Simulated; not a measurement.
# Run report: K7AlTa8O23, geometry relaxation (part 1 of 2)

- system: K7AlTa8O23 (defect cell, 39 atoms in the cell)
- method: DFT, PBEsol, PAW, plane waves

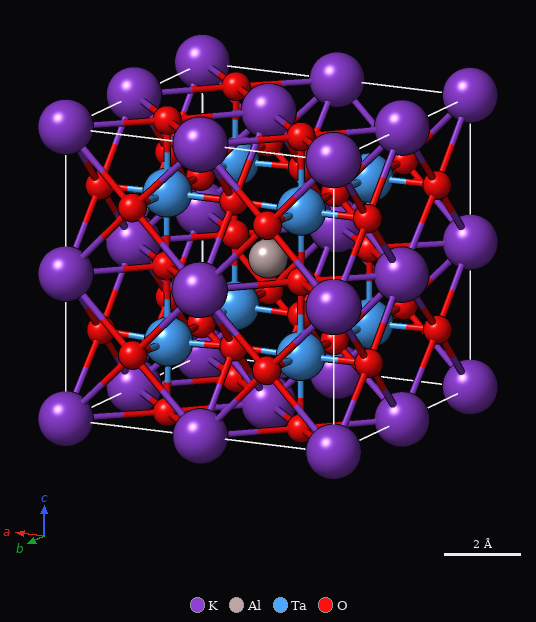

The structure as given in the input (ball-and-stick view of the cell of the calculation, seen at an oblique angle).

Summary

| quantity | value |
| --- | --- |
| outcome | converged |
| electrons treated | 308 |
| free energy | −102529.1360 eV |
| Fermi energy | 11.279 eV |
| largest force (length of the vector) at the end | 0.032 eV/Å |
| hardware | 8 threads of Arm Neoverse-V1, 14 GiB of memory available, shared host |
| wall time | 65 s (CPU time 7.4 min) |
| peak memory | 0.9 GiB |

Spin–orbit coupling is left out, which matters for Ta. The k-point mesh is coarse for a cell of this size, so the results may not be converged.

Input
```yaml
crystal:
  lattice:
    - [7.970878, 0.000000, 0.000000]
    - [0.000000, 7.970878, 0.000000]
    - [0.000000, 0.000000, 7.970878]
  atoms:
    - { symbol: K, position: [0.000157, 0.000439, 0.002765] }
    - { symbol: K, position: [0.998731, 0.002971, 0.499972] }
    - { symbol: K, position: [0.998086, 0.503756, 0.003695] }
    - { symbol: K, position: [0.003800, 0.497387, 0.497614] }
    - { symbol: K, position: [0.499183, 0.996362, 0.998310] }
    - { symbol: K, position: [0.498837, 0.002799, 0.501693] }
    - { symbol: K, position: [0.498151, 0.498716, 0.002437] }
    - { symbol: Al, position: [0.498652, 0.502176, 0.498494] }
    - { symbol: Ta, position: [0.250339, 0.251481, 0.247728] }
    - { symbol: Ta, position: [0.252424, 0.247069, 0.746396] }
    - { symbol: Ta, position: [0.250948, 0.749443, 0.246669] }
    - { symbol: Ta, position: [0.248305, 0.750722, 0.745148] }
    - { symbol: Ta, position: [0.749775, 0.252878, 0.252665] }
    - { symbol: Ta, position: [0.751299, 0.251251, 0.745952] }
    - { symbol: Ta, position: [0.742672, 0.752962, 0.241308] }
    - { symbol: Ta, position: [0.748994, 0.749349, 0.750212] }
    - { symbol: O, position: [0.248410, 0.249470, 0.506443] }
    - { symbol: O, position: [0.248906, 0.751063, 0.999620] }
    - { symbol: O, position: [0.251477, 0.746276, 0.501942] }
    - { symbol: O, position: [0.748114, 0.247966, 0.003498] }
    - { symbol: O, position: [0.751657, 0.249639, 0.496622] }
    - { symbol: O, position: [0.749119, 0.749888, 0.999099] }
    - { symbol: O, position: [0.752370, 0.751220, 0.500308] }
    - { symbol: O, position: [0.995140, 0.249288, 0.254515] }
    - { symbol: O, position: [0.996908, 0.249314, 0.750310] }
    - { symbol: O, position: [0.995625, 0.750990, 0.251329] }
    - { symbol: O, position: [0.999990, 0.751241, 0.746756] }
    - { symbol: O, position: [0.499163, 0.254951, 0.248982] }
    - { symbol: O, position: [0.498935, 0.249915, 0.754287] }
    - { symbol: O, position: [0.499046, 0.751207, 0.251269] }
    - { symbol: O, position: [0.499142, 0.751677, 0.750658] }
    - { symbol: O, position: [0.251775, 0.996489, 0.252362] }
    - { symbol: O, position: [0.250441, 0.994901, 0.749281] }
    - { symbol: O, position: [0.252340, 0.498938, 0.244890] }
    - { symbol: O, position: [0.249498, 0.498509, 0.752187] }
    - { symbol: O, position: [0.750929, 0.998504, 0.248610] }
    - { symbol: O, position: [0.752634, 0.998026, 0.753977] }
    - { symbol: O, position: [0.751601, 0.493660, 0.244706] }
    - { symbol: O, position: [0.752208, 0.500451, 0.750970] }
  symmetry: { detect: false }
kpoints:
  mp_grid: { grid: [1, 1, 1], shift: [0.25, 0.25, 0.25] }
hamiltonian:
  xc: pbesol
scf:
  occupations: { method: fermi_dirac, width: 0.01 }
relax:
  f_tol: 0.03
  max_steps: 80
  escape_saddle: false
  adjacent_minimum: "off"
output:
  forces: true
  eigenvalues: true
  populations: true
  write_density: true
  write_potential: true
  elf: true
  volumetric_format: npy
```

Command:
```bash
dft run in.yaml --threads 8 --pin off --max-ram 13300MiB --runs-dir r --events-out ev --progress --plain
```

Log
```
Pseudopotentials: kind: paw
Functional definition: PBEsol
  exchange = pbesol_x
  correlation = pbesol_c
Crystal: 39 atoms, lattice volume = 506.429 Å³
Basis set: ecut = 420 eV, 9843 PW (Γ), exchange–correlation on 108×108×108 points (8 copies of the dense FFT grid, shifted against one another)
Bands: 193, of which v1, the nominal top of the filled ones, is band 154 counted from 1 (153 counted from 0)
Symmetry: 1 space group operations
k-points: 1
Non-local potential: K, projectors of the file, l = 0: 3, l = 1: 2, l = 2: 2
Non-local potential: Al, projectors of the file, l = 0: 2, l = 1: 2, l = 2: 1
Non-local potential: Ta, projectors of the file, l = 0: 3, l = 1: 2, l = 2: 2, l = 3: 1
Non-local potential: O, projectors of the file, l = 0: 2, l = 1: 2, l = 2: 1
PAW form: soft (Blöchl's): semilocal exchange-correlation on the pseudo side does not see the compensation charge
PAW frozen core: K, regenerated for the run's functional, and the local potential with it (the file was generated under x = pbe(κ = 0.804, μ = 0.2195149727645171), c = pbe(β = 0.06672455060314922))
PAW frozen core: Al, regenerated for the run's functional, and the local potential with it (the file was generated under x = pbe(κ = 0.804, μ = 0.2195149727645171), c = pbe(β = 0.06672455060314922))
PAW frozen core: Ta, regenerated for the run's functional, and the local potential with it (the file was generated under x = pbe(κ = 0.804, μ = 0.2195149727645171), c = pbe(β = 0.06672455060314922))
PAW frozen core: O, regenerated for the run's functional, and the local potential with it (the file was generated under x = pbe(κ = 0.804, μ = 0.2195149727645171), c = pbe(β = 0.06672455060314922))
PAW one-centre angular grid: K, 110 points (default); XC on 64 Gauss nodes
PAW one-centre angular grid: Al, 110 points (default); XC on 64 Gauss nodes
PAW one-centre angular grid: Ta, 590 points (default); XC on 64 Gauss nodes
PAW one-centre angular grid: O, 110 points (default); XC on 64 Gauss nodes
Initial density: superposition of atomic densities (neutral atoms: chi_scale 0, normalization atom), corrected by the library's trained network
Initial wavefunctions: pseudopotential atomic-orbital guess
Functional: x = pbesol(κ = 0.804, μ = 0.12345679012345678), c = pbesol(β = 0.046)
SCF iter   1: F=—  HF=-102528.683685 eV  |F-HF|=—  |Δ(HF+E_count)|=         —  Δρ=1.88e-2  dr2=2.14e0  ethr=1.77e-3  ⟨swp⟩=6.0  Hψ=800  notcnv=0  defer=3
preconditioner: auto → Resta (q_TF=auto, 2.511 Å⁻¹)  ε∞=5.1  [insulator: Δε(μ)=0.695 eV  Ē_g=12.423 eV  σ=0.010 eV  W_gap=1.00  n_scr=146 (ndim 8)  ℏωp=25.0 eV  f_vac=0.010  D(μ)=0.00/eV (n_scr^D=0)  ε∞_Penn≈5.1]
SCF iter   2: F=—  HF=-102528.253673 eV  |F-HF|=—  |Δ(HF+E_count)|=   4.30e-1  Δρ=6.34e-3  dr2=3.78e-1  ethr=6.96e-4  ⟨swp⟩=3.0  Hψ=326  notcnv=0  defer=33
SCF iter   3: F=—  HF=-102528.167094 eV  |F-HF|=—  |Δ(HF+E_count)|=   8.66e-2  Δρ=1.99e-3  dr2=2.71e-2  ethr=1.23e-4  ⟨swp⟩=2.0  Hψ=237  notcnv=0  defer=33
SCF iter   4: F=—  HF=-102528.160510 eV  |F-HF|=—  |Δ(HF+E_count)|=   6.58e-3  Δρ=4.30e-4  dr2=1.90e-3  ethr=8.81e-6  ⟨swp⟩=2.0  Hψ=354  notcnv=0  defer=33
SCF iter   5: F=—  HF=-102528.164574 eV  |F-HF|=—  |Δ(HF+E_count)|=   4.06e-3  Δρ=1.47e-4  dr2=1.74e-4  ethr=6.18e-7  ⟨swp⟩=2.0  Hψ=290  notcnv=0  defer=33
SCF iter   6: F=-102528.164551 eV  HF=-102528.164560 eV  |F-HF|=8.85e-6  |Δ(HF+E_count)|=   1.45e-5  Δρ=4.70e-5  dr2=1.50e-5  ethr=7.31e-9  ⟨swp⟩=16.0  Hψ=1823  notcnv=0
SCF 1 converged in 6 iterations: F = -102528.164551 eV  dr2 = 1.50e-5
  greatest PAW one-centre occupation: 1.000 electrons in one spin orbital (limit 2), on the Ta atom at site 12 (counted from 0), in its partial waves of l = 0
relax step   1: F+E_penalty+E_count = -102528.16455098 eV  Δ(F+E_penalty+E_count) = +0.000e0 eV  max|allowed force component| = 1.719e0 eV/Å  Δτ_max = 0.0000 Å  (6 SCF iters, dr2 threshold 2.25e-5 eV, accepted)
Initial density: handed on by an earlier stage of this run
Initial wavefunctions: those handed on with the density
iter 1 solved again at ethr=2.33e-3 eV; its pass at ethr=3.10e-3 eV (dr2=7.16e0 eV) is discarded
SCF iter   1: F=—  HF=-102528.881032 eV  |F-HF|=—  |Δ(HF+E_count)|=         —  Δρ=1.65e-2  dr2=4.71e0  ethr=2.33e-3  ⟨swp⟩=2.0  Hψ=638  notcnv=0  defer=31
preconditioner: auto → Resta (q_TF=auto, 2.511 Å⁻¹)  ε∞=4.9  [insulator: Δε(μ)=0.070 eV  Ē_g=12.595 eV  σ=0.010 eV  W_gap=0.94  n_scr=146 (ndim 8)  ℏωp=25.0 eV  f_vac=0.006  D(μ)=11.25/eV (n_scr^D=80)  ε∞_Penn≈4.9]
SCF iter   2: F=—  HF=-102528.622809 eV  |F-HF|=—  |Δ(HF+E_count)|=   2.58e-1  Δρ=6.43e-3  dr2=3.90e-1  ethr=1.53e-3  ⟨swp⟩=2.0  Hψ=171  notcnv=0  defer=31
SCF iter   3: F=—  HF=-102528.551538 eV  |F-HF|=—  |Δ(HF+E_count)|=   7.13e-2  Δρ=3.33e-3  dr2=9.99e-2  ethr=1.27e-4  ⟨swp⟩=2.0  Hψ=231  notcnv=0  defer=31
SCF iter   4: F=—  HF=-102528.531991 eV  |F-HF|=—  |Δ(HF+E_count)|=   1.95e-2  Δρ=7.62e-4  dr2=8.79e-3  ethr=3.24e-5  ⟨swp⟩=3.0  Hψ=265  notcnv=0  defer=31
SCF iter   5: F=—  HF=-102528.530923 eV  |F-HF|=—  |Δ(HF+E_count)|=   1.07e-3  Δρ=2.98e-4  dr2=1.40e-3  ethr=2.85e-6  ⟨swp⟩=3.0  Hψ=295  notcnv=0  defer=31
SCF iter   6: F=—  HF=-102528.530746 eV  |F-HF|=—  |Δ(HF+E_count)|=   1.77e-4  Δρ=1.45e-4  dr2=4.27e-4  ethr=4.53e-7  ⟨swp⟩=1.0  Hψ=193  notcnv=0  defer=31
SCF iter   7: F=-102528.530629 eV  HF=-102528.530681 eV  |F-HF|=5.27e-5  |Δ(HF+E_count)|=   6.47e-5  Δρ=5.58e-5  dr2=6.06e-5  ethr=3.25e-8  ⟨swp⟩=20.0  Hψ=1857  notcnv=0
SCF 2 converged in 7 iterations: F = -102528.530629 eV  dr2 = 6.06e-5
  greatest PAW one-centre occupation: 1.000 electrons in one spin orbital (limit 2), on the Ta atom at site 14 (counted from 0), in its partial waves of l = 0
relax step   2: F+E_penalty+E_count = -102528.53062880 eV  Δ(F+E_penalty+E_count) = -3.661e-1 eV  max|allowed force component| = 8.686e-1 eV/Å  Δτ_max = 0.1552 Å  (7 SCF iters, dr2 threshold 1.00e-4 eV, accepted)
iter 1 solved again at ethr=1.16e-4 eV; its pass at ethr=3.10e-3 eV (dr2=3.58e-1 eV) is discarded
SCF iter   1: F=—  HF=-102528.830850 eV  |F-HF|=—  |Δ(HF+E_count)|=         —  Δρ=5.75e-3  dr2=3.54e-1  ethr=1.16e-4  ⟨swp⟩=1.0  Hψ=556  notcnv=0  defer=31
preconditioner: auto → Resta (q_TF=auto, 2.511 Å⁻¹)  ε∞=4.9  [insulator: Δε(μ)=0.397 eV  Ē_g=12.597 eV  σ=0.010 eV  W_gap=1.00  n_scr=146 (ndim 8)  ℏωp=25.0 eV  f_vac=0.005  D(μ)=0.00/eV (n_scr^D=0)  ε∞_Penn≈4.9]
relax step   3: F+E_penalty+E_count = -102528.74090200 eV  Δ(F+E_penalty+E_count) = -2.103e-1 eV  max|allowed force component| = 5.895e-1 eV/Å  Δτ_max = 0.0994 Å  (6 SCF iters, dr2 threshold 4.72e-5 eV, accepted)
preconditioner: auto → Resta (q_TF=auto, 2.511 Å⁻¹)  ε∞=4.9  [insulator: Δε(μ)=0.386 eV  Ē_g=12.600 eV  σ=0.010 eV  W_gap=1.00  n_scr=146 (ndim 8)  ℏωp=25.0 eV  f_vac=0.005  D(μ)=0.00/eV (n_scr^D=0)  ε∞_Penn≈4.9]
relax step   4: F+E_penalty+E_count = -102528.81002561 eV  Δ(F+E_penalty+E_count) = -6.912e-2 eV  max|allowed force component| = 5.708e-1 eV/Å  Δτ_max = 0.0592 Å  (6 SCF iters, dr2 threshold 8.88e-5 eV, accepted)
preconditioner: auto → Resta (q_TF=auto, 2.511 Å⁻¹)  ε∞=4.9  [insulator: Δε(μ)=0.401 eV  Ē_g=12.631 eV  σ=0.010 eV  W_gap=1.00  n_scr=146 (ndim 8)  ℏωp=25.0 eV  f_vac=0.006  D(μ)=0.00/eV (n_scr^D=0)  ε∞_Penn≈4.9]
relax step   5: F+E_penalty+E_count = -102528.90134286 eV  Δ(F+E_penalty+E_count) = -9.132e-2 eV  max|allowed force component| = 3.945e-1 eV/Å  Δτ_max = 0.1578 Å  (6 SCF iters, dr2 threshold 1.00e-4 eV, accepted)
preconditioner: auto → Resta (q_TF=auto, 2.511 Å⁻¹)  ε∞=4.9  [insulator: Δε(μ)=0.385 eV  Ē_g=12.649 eV  σ=0.010 eV  W_gap=1.00  n_scr=146 (ndim 8)  ℏωp=25.0 eV  f_vac=0.006  D(μ)=0.00/eV (n_scr^D=0)  ε∞_Penn≈4.9]
relax step   6: F+E_penalty+E_count = -102528.94611777 eV  Δ(F+E_penalty+E_count) = -4.477e-2 eV  max|allowed force component| = 2.522e-1 eV/Å  Δτ_max = 0.0427 Å  (6 SCF iters, dr2 threshold 7.44e-5 eV, accepted)
preconditioner: auto → Resta (q_TF=auto, 2.511 Å⁻¹)  ε∞=4.9  [insulator: Δε(μ)=0.351 eV  Ē_g=12.665 eV  σ=0.010 eV  W_gap=1.00  n_scr=146 (ndim 8)  ℏωp=25.0 eV  f_vac=0.006  D(μ)=0.00/eV (n_scr^D=0)  ε∞_Penn≈4.9]
relax step   7: F+E_penalty+E_count = -102528.98942191 eV  Δ(F+E_penalty+E_count) = -4.330e-2 eV  max|allowed force component| = 2.103e-1 eV/Å  Δτ_max = 0.0752 Å  (6 SCF iters, dr2 threshold 2.60e-5 eV, accepted)
preconditioner: auto → Resta (q_TF=auto, 2.511 Å⁻¹)  ε∞=4.9  [insulator: Δε(μ)=0.454 eV  Ē_g=12.715 eV  σ=0.010 eV  W_gap=1.00  n_scr=146 (ndim 8)  ℏωp=25.0 eV  f_vac=0.006  D(μ)=0.00/eV (n_scr^D=0)  ε∞_Penn≈4.9]
relax step   8: F+E_penalty+E_count = -102529.00277476 eV  Δ(F+E_penalty+E_count) = -1.335e-2 eV  max|allowed force component| = 3.919e-1 eV/Å  Δτ_max = 0.0898 Å  (6 SCF iters, dr2 threshold 1.81e-5 eV, accepted)
preconditioner: auto → Resta (q_TF=auto, 2.511 Å⁻¹)  ε∞=4.9  [insulator: Δε(μ)=0.287 eV  Ē_g=12.726 eV  σ=0.010 eV  W_gap=1.00  n_scr=146 (ndim 8)  ℏωp=25.0 eV  f_vac=0.007  D(μ)=0.00/eV (n_scr^D=0)  ε∞_Penn≈4.9]
relax step   9: F+E_penalty+E_count = -102529.05623806 eV  Δ(F+E_penalty+E_count) = -5.346e-2 eV  max|allowed force component| = 1.542e-1 eV/Å  Δτ_max = 0.1000 Å  (6 SCF iters, dr2 threshold 1.00e-4 eV, accepted)
preconditioner: auto → Resta (q_TF=auto, 2.511 Å⁻¹)  ε∞=4.9  [insulator: Δε(μ)=0.313 eV  Ē_g=12.744 eV  σ=0.010 eV  W_gap=1.00  n_scr=146 (ndim 8)  ℏωp=25.0 eV  f_vac=0.007  D(μ)=0.00/eV (n_scr^D=0)  ε∞_Penn≈4.9]
relax step  10: F+E_penalty+E_count = -102529.09875115 eV  Δ(F+E_penalty+E_count) = -4.251e-2 eV  max|allowed force component| = 2.759e-1 eV/Å  Δτ_max = 0.1497 Å  (6 SCF iters, dr2 threshold 3.68e-6 eV, accepted)
preconditioner: auto → Resta (q_TF=auto, 2.511 Å⁻¹)  ε∞=4.8  [insulator: Δε(μ)=0.291 eV  Ē_g=12.792 eV  σ=0.010 eV  W_gap=1.00  n_scr=146 (ndim 8)  ℏωp=25.0 eV  f_vac=0.008  D(μ)=0.00/eV (n_scr^D=0)  ε∞_Penn≈4.8]
relax step  11: F+E_penalty+E_count = -102529.08422499 eV  Δ(F+E_penalty+E_count) = +1.453e-2 eV  max|allowed force component| = 4.505e-1 eV/Å  Δτ_max = 0.1708 Å  (6 SCF iters, dr2 threshold 1.18e-5 eV, rejected (line search))
preconditioner: auto → Resta (q_TF=auto, 2.511 Å⁻¹)  ε∞=4.8  [insulator: Δε(μ)=0.280 eV  Ē_g=12.791 eV  σ=0.010 eV  W_gap=1.00  n_scr=146 (ndim 8)  ℏωp=25.0 eV  f_vac=0.007  D(μ)=0.00/eV (n_scr^D=0)  ε∞_Penn≈4.8]
relax step  12: F+E_penalty+E_count = -102529.12411802 eV  Δ(F+E_penalty+E_count) = -2.537e-2 eV  max|allowed force component| = 2.372e-1 eV/Å  Δτ_max = 0.0854 Å  (7 SCF iters, accepted)
preconditioner: auto → Resta (q_TF=auto, 2.511 Å⁻¹)  ε∞=4.8  [insulator: Δε(μ)=0.286 eV  Ē_g=12.780 eV  σ=0.010 eV  W_gap=1.00  n_scr=146 (ndim 8)  ℏωp=25.0 eV  f_vac=0.007  D(μ)=0.00/eV (n_scr^D=0)  ε∞_Penn≈4.8]
relax step  13: F+E_penalty+E_count = -102529.12030368 eV  Δ(F+E_penalty+E_count) = +3.814e-3 eV  max|allowed force component| = 1.631e-1 eV/Å  Δτ_max = 0.0314 Å  (6 SCF iters, dr2 threshold 4.16e-5 eV, rejected (line search))
preconditioner: auto → Resta (q_TF=auto, 2.511 Å⁻¹)  ε∞=4.8  [insulator: Δε(μ)=0.289 eV  Ē_g=12.782 eV  σ=0.010 eV  W_gap=1.00  n_scr=146 (ndim 8)  ℏωp=25.0 eV  f_vac=0.007  D(μ)=0.00/eV (n_scr^D=0)  ε∞_Penn≈4.8]
relax step  14: F+E_penalty+E_count = -102529.13182919 eV  Δ(F+E_penalty+E_count) = -7.711e-3 eV  max|allowed force component| = 1.458e-1 eV/Å  Δτ_max = 0.0153 Å  (6 SCF iters, accepted)
```
